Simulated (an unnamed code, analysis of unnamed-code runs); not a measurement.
# Charge state 0 of V_O-V_O (F2 centre) in SiO2 (P3_121), part 2 of 2

Aim: the structure, spin and electronic states of V_O-V_O (F2 centre) in SiO2 (P3_121) with charge 0. The model is a cell of 72 host atoms with 2 O taken out.

unnamed code; plane-wave PAW DFT, LDA; relaxation and single points of a defect supercell.

So far. Step 2 (Geometry, LDA): Among the atoms that came to bonding distance: Si26–Si11 2.46 Å (from 3.04); Si36–Si11 2.46 Å (from 3.04).

## Step 3: Single point

Level of this step: plane-wave PAW DFT, LDA; single point of a neutral defect supercell on the structure relaxed with LDA (unnamed code).

This run also reports how far each state near the gap is spread.

File q0.point/input.yaml:

```yaml
crystal:
  checkpoint: "../q0.relax_smeared.run"
  host: checkpoint
basis:
  ecutwfc: 420
  xc_grid: 2
hamiltonian:
  xc: lda
kpoints:
  mp_grid: { grid: [1, 1, 1] }
scf:
  occupations: { method: fermi_dirac, width: 0.01 }
  max_iter: 60
output:
  forces: true
  eigenvalues: true
  charged_corrections:
    epsilon: [2.48, 2.48, 2.52]
    static_epsilon: [4.62, 4.62, 4.84]
    defect_position: [0.360272, 0.360272, 0.5]
  eigenstates: { localisation: true }
  populations: true
  band_densities: [{ bands: [v1, v1] }, { bands: [c1, c1] }]
  write_density: true
  write_potential: true
  volumetric_format: npy
checkpoint:
  write: "../q0.point.run"
  compress: false
  write_wavefunctions: false
  write_every: 100000
```

Run with:

```
> dft run input.yaml --threads 4 --pin off --max-ram 14131MiB --backend cpu --events-out ev --progress --plain --runs-dir out
```

Numbers of over 12 decimals in the logs are rounded to 6 here.

The program printed:

```text
[...]
crystal.checkpoint: the structure is that of <dir>, a `relax` run, at its step 11: its result, under lda at a charge of 0 e; 70 atoms read, 0 with a starting moment; no density is read with it (checkpoint.read); crystal.structure_sha256 for this input is
[...]
Crystal: 70 atoms, lattice volume = 881.028 Å³
Basis set: ecut = 420 eV, 17231 PW (Γ), exchange–correlation on 144×144×144 points (8 copies of the dense FFT grid, shifted against one another)
Bands: 256, of which v1, the nominal top of the filled ones, is band 186 counted from 1 (185 counted from 0)
Symmetry: 1 space group operations
[...]
k-points: 1
[...]
SCF iter   1: F=—  HF=-40229.484316 eV  |F-HF|=—  |Δ(HF+E_count)|=         —  Δρ=1.36e-2  dr2=1.47e0  ethr=1.77e-3  ⟨swp⟩=6.0  Hψ=1150  notcnv=0  defer=37
[...]
SCF iter   9: F=-40229.053524 eV  HF=-40229.053524 eV  |F-HF|=1.04e-9  |Δ(HF+E_count)|=   1.98e-8  Δρ=1.05e-6  dr2=1.17e-8  ethr=2.69e-11  ⟨swp⟩=19.0  Hψ=2256  notcnv=0
SCF 1 converged in 9 iterations: F = -40229.053524 eV  dr2 = 1.17e-8
[...]
SCF converged after 9 iterations
Free energy (F): -40229.053524 eV
[...]
Internal energy: -40229.053524 eV  (E = F + TS)
E sigma→0 (E₀):  -40229.053524 eV
Fermi energy:    5.748887 eV
[...]
--- Forces (eV/Å), atoms counted from 1 ---
  atom   1  Si    -0.00273136     0.00395220     0.00662965
  atom   2  Si     0.00139718     0.00062466     0.00193196
  [... 3 atoms left out ...]
  atom   6  O     -0.00013031    -0.00196393    -0.00053347
  [... 4 atoms left out ...]
  atom  11  Si    -0.00175460    -0.00501790    -0.00101939
  atom  12  O     -0.00160632    -0.00002782    -0.00011703
  [... 8 atoms left out ...]
  atom  21  O      0.00006728    -0.00045455    -0.00067833
  [... 4 atoms left out ...]
  atom  26  Si     0.00685116    -0.00123905    -0.00628870
  [... 2 atoms left out ...]
  atom  29  O     -0.00044565     0.00144279    -0.00143691
  [... 6 atoms left out ...]
  atom  36  Si    -0.00662865     0.00505608     0.00660518
  [... 4 atoms left out ...]
  atom  41  O      0.00055353     0.00103697     0.00185423
  atom  42  O      0.00359352     0.00000556    -0.00499422
  [... 8 atoms left out ...]
  atom  51  O     -0.00137458    -0.00020704    -0.00081996
  [... 19 atoms left out ...]
  max |Σ_I F_I| component: 5.84e-6 eV/Å
--- Band table (eV) ---
[...]
--- Löwdin populations: 70 sites ---
  site symbol       q [e]
     0     Si      2.2557
     1     Si      2.2558
  [... 3 atoms left out ...]
     5      O      6.7551
  [... 4 atoms left out ...]
    10     Si      3.1090
    11      O      6.7550
  [... 8 atoms left out ...]
    20      O      6.7671
  [... 4 atoms left out ...]
    25     Si      2.6289
  [... 2 atoms left out ...]
    28      O      6.7638
  [... 6 atoms left out ...]
    35     Si      2.6290
  [... 4 atoms left out ...]
    40      O      6.7638
    41      O      6.7554
  [... 8 atoms left out ...]
    50      O      6.7672
  [... 19 atoms left out ...]
  spilling = 0.013895 (of n_electrons = 372.000000)
--- Band densities, each state counted as filled ---
  window                                       electrons  max residual (eV)  cut levels
  bands: [v1, v1]                               2.000000            6.8e-10           0
  bands: [c1, c1]                               2.000000             1.4e-4           0
```

It took 8.6 s on 4 threads of Arm Neoverse V1, shared host; peak memory 0.97 GiB; 32 s of CPU time.

The column dr2 measures how far the density is from self-consistency, as an energy; F and HF (Harris–Foulkes) agree once it is small.

States next to the filling edge at the first k-point, on the run's own zero (eigenstates.tsv). The participation number counts the atoms that a state is spread over, of 70; bands count from 0.

| spin | band | energy (eV) | occupation | participation | largest share on | share |
| --- | --- | --- | --- | --- | --- | --- |
| both | 180 | 2.177 | 2.00 | 19.8 | O69 | 0.09 |
| both | 181 | 2.253 | 2.00 | 22.3 | Si11 | 0.13 |
| both | 182 | 2.268 | 2.00 | 31.6 | O39 | 0.06 |
| both | 183 | 2.283 | 2.00 | 30.8 | O22 | 0.06 |
| both | 184 | 2.309 | 2.00 | 24.5 | O4 | 0.09 |
| both | 185 | 3.569 | 2.00 | 8.3 | Si11 | 0.20 |
| both | 186 | 7.929 | 0.00 | 10.8 | Si11 | 0.25 |
| both | 187 | 8.378 | 0.00 | 36.1 | Si11 | 0.10 |
| both | 188 | 8.742 | 0.00 | 9.4 | Si11 | 0.26 |
| both | 189 | 9.499 | 0.00 | 12.3 | Si36 | 0.15 |
| both | 190 | 9.793 | 0.00 | 19.6 | Si26 | 0.12 |

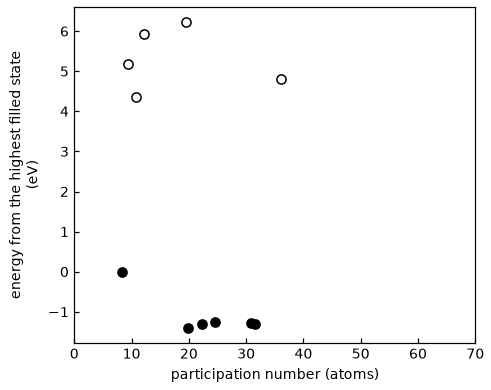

States next to the filling edge at the first k-point: energy against spread. Filled marks are occupied, open marks empty.

Under LDA at the zone centre alone, the highest filled state is spread over 8 of 70 atoms, and the lowest empty one, 4.36 eV above it, is spread over 11 of 70 atoms.

Valence electrons by atom (Löwdin), nearest atoms first, with the excess over far atoms of the same element, which can also hold differences between inequivalent host sites (the log counts sites from 0):

| atom | distance from the centre (Å) | electrons | excess |
| --- | --- | --- | --- |
| Si11 | 0.79 | 3.109 | 0.859 |
| O12 | 2.20 | 6.755 | -0.010 |
| O6 | 2.20 | 6.755 | -0.010 |
| Si36 | 2.33 | 2.629 | 0.379 |
| Si26 | 2.35 | 2.629 | 0.379 |
| O41 | 3.12 | 6.764 | -0.001 |
| O29 | 3.14 | 6.764 | -0.001 |
| O51 | 3.14 | 6.767 | 0.002 |

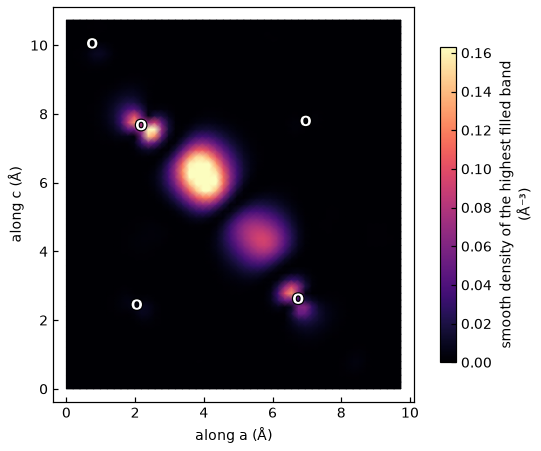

Smooth density of the highest filled band in the ac plane at fractional y = 0.360, through the centre, with atoms of O within 0.45 Å of it.

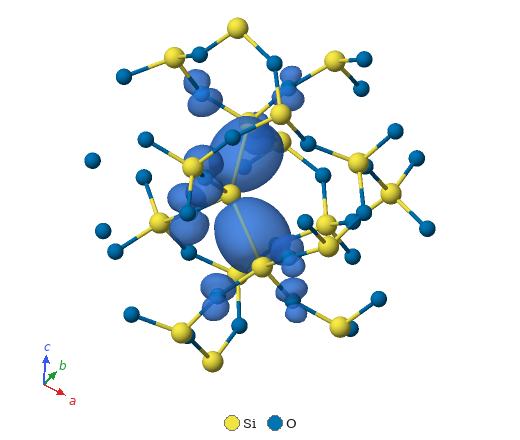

Surface of smooth density of the highest filled band = 0.027 Å⁻³, which holds about 70 % of the integral of its size. Atoms within 5.5 Å of the centre are drawn. Bonds to atoms that aren't drawn are left out.

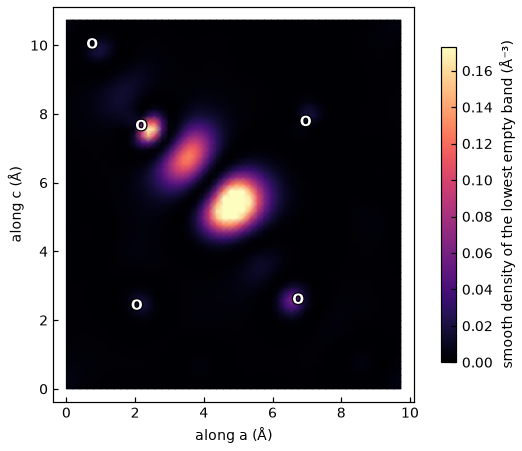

Smooth density of the lowest empty band in the ac plane at fractional y = 0.360, through the centre, with atoms of O within 0.45 Å of it.

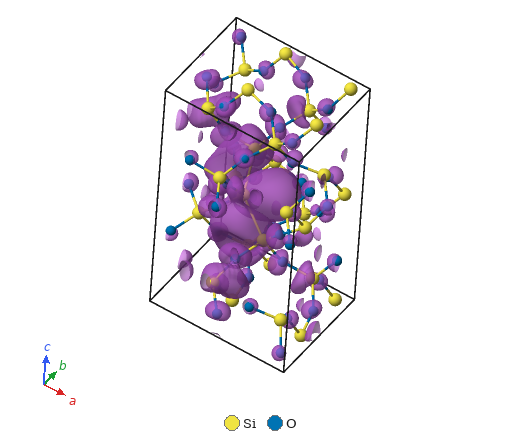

Surface of smooth density of the lowest empty band = 0.0037 Å⁻³, which holds about 70 % of the integral of its size.

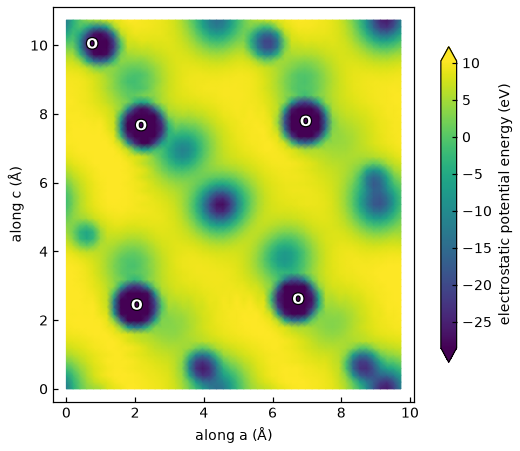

Electrostatic potential energy in the ac plane at fractional y = 0.360, through the centre, with atoms of O within 0.45 Å of it. With pseudopotentials it is smooth inside the atoms' cores, unlike the true potential.

## Step 4: What came out

```
charge                                                                 : 0
total moment                                                           : none, the run has no spin polarisation
energy gained in the first finished relaxation of this state as set up : 4.57 eV, from the randomly displaced start
largest displacement from the ideal sites                              : 0.80 Å
atoms nearest to the centre                                            : Si 0.79, O 2.20, O 2.20, Si 2.33, Si 2.35, O 3.12, O 3.14, O 3.14, O 3.14 Å
highest filled state at the first k-point                              : spread over 8 of 70 atoms
lowest empty state at the first k-point                                : 4.36 eV above it, spread over 11 of 70 atoms
```

What this shows: At charge 0 the cell relaxes by 4.57 eV from its start (a figure that depends in part on that start) in its first finished relaxation; after the last one (LDA) atoms stand up to 0.80 Å from the ideal sites; at the first k-point the highest filled state is spread over 8 of 70 atoms and the lowest empty one lies 4.36 eV above it. The energy fell by 4.573 eV from the randomly displaced start; against the sites as typed, O41 ends farthest off, by 0.80 Å, once the mean shift is taken out. Atoms in the farther half of the cell moved by 0.11 Å (median): the host may distort by itself, the coarse k-points may move its atoms, or the cell is too small for the defect's strain, so these moves and energies may not be those of an isolated defect. Keep in mind: sampling at the zone centre alone can move energies of charged and open-shell states by tenths of an eV or more in cells of this size; LDA makes the gap too small and tends to spread out bound carriers.

[Logs are printed without paths, hosts, clocks, repeated set-up lines and the standing remarks that a program may print on its own settings, such as how far it seeks lower states.]

[Hosts, paths, dates, database ids (printed as entryN), source tags and the programs' standing remarks are cut or masked in the printed files.]

[A defect's name tells the site on which it was built; relaxed atoms can leave that site.]

[For some hosts the program warned that the k-mesh of the response run may be too coarse for force constants and the static dielectric constant; such warnings are not shown here.]
